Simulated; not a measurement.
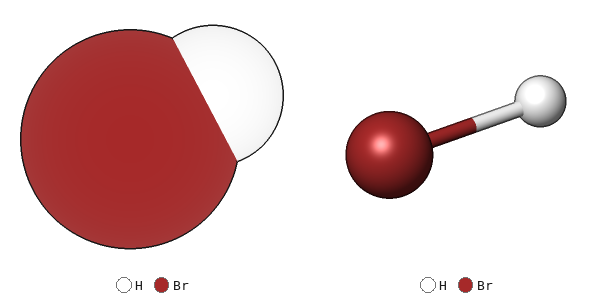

Two views of one molecule.

The computed structure is the end point of a PBE0-D4/def2-TZVP optimisation.

Which formula does it have?

HBr, 2 atoms: 1 hydrogen and 1 bromine.

What is the point group of this geometry?

C∞v.

Count the bonded pairs by element.

1 Br–H. Sticks follow a distance rule.

The PBE0-D4/def2-TZVP relaxation behind this (2 atoms in its input) took 2.7 s (wall time) on 4 threads of AMD EPYC. The host was shared with other jobs. The program was a development build.
